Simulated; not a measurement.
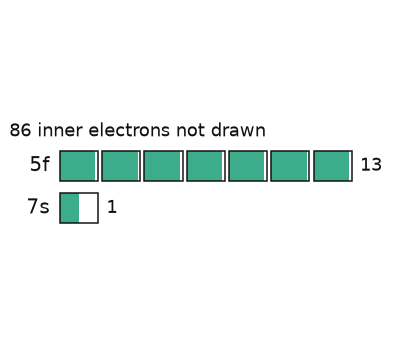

Figure 1. The outer shells as the input fills them: a box for each of the 2l + 1 orbitals, shaded by the share of the shell that is filled, with the electron count at the right.

# Atomic calculation, with input and output: Lr³⁺

- system: Lr³⁺, configuration [Rn] 5f13 7s1.
- method: scalar-relativistic Kohn-Sham, SCAN, spin-polarised, spherical densities, finite nucleus (a radial solver)

### Input
```
Z 103
configuration [Rn] 5f13 7s1
relativity scalar-relativistic
functional scan,scan
spin polarised
nucleus finite rms 5.9465 fm
c 137.035999084
```

Energies in input and log are in hartree, lengths in bohr (the nuclear radius in fm).

Hardware: 1 CPU thread, shared host.

### Log
```
1s      1   1.0000       -5682.33507483
2s      1   1.0000       -1124.27793018
2p      1   3.0000        -895.65949046
3s      1   1.0000        -297.94130822
3p      1   3.0000        -235.63459446
3d      1   5.0000        -190.49241216
4s      1   1.0000         -83.70505671
4p      1   3.0000         -63.24186650
4d      1   5.0000         -45.87385133
4f      1   7.0000         -28.61747937
5s      1   1.0000         -21.78932007
5p      1   3.0000         -15.09926708
5f      1   7.0000          -3.17756454
6p      1   3.0000          -3.32050029
7s      1   1.0000          -1.52102103
1s      2   1.0000       -5682.33538424
2s      2   1.0000       -1124.27775113
2p      2   3.0000        -895.65933420
3s      2   1.0000        -297.93881396
3p      2   3.0000        -235.63161521
3d      2   5.0000        -190.48953186
4s      2   1.0000         -83.70325359
4p      2   3.0000         -63.24027458
4d      2   5.0000         -45.87179324
4f      2   7.0000         -28.61400225
5s      2   1.0000         -21.77429617
5p      2   3.0000         -15.08073139
5d      2   5.0000          -8.93486142
5f      2   6.0000          -3.16462884
6s      2   1.0000          -5.08885257
6p      2   3.0000          -3.30671471
7s      2   0.0000          -2.09114113
Etot 2959127485679.143
Ekin 118386052.76684095
Encl -428475260.0804277
Eh 2959631583203.969
Exc -194008317.51273283
err 413179072.0391958
it 8
```

### What the run reported

- outcome: not converged
- total energy: 2959127485679.1431 hartree
- kinetic energy: 118386052.7668 hartree
- electron–nucleus energy: −428475260.0804 hartree
- Hartree energy: 2959631583203.9692 hartree
- exchange–correlation energy: −194008317.5127 hartree
- SCF iterations: 8

### Diagnosis

The run did not meet its convergence test in 8 iterations, so its last values are not results. This is an excited configuration.

Timing: the run behind this lasted 0.35 s of wall time on one thread (processor not recorded).
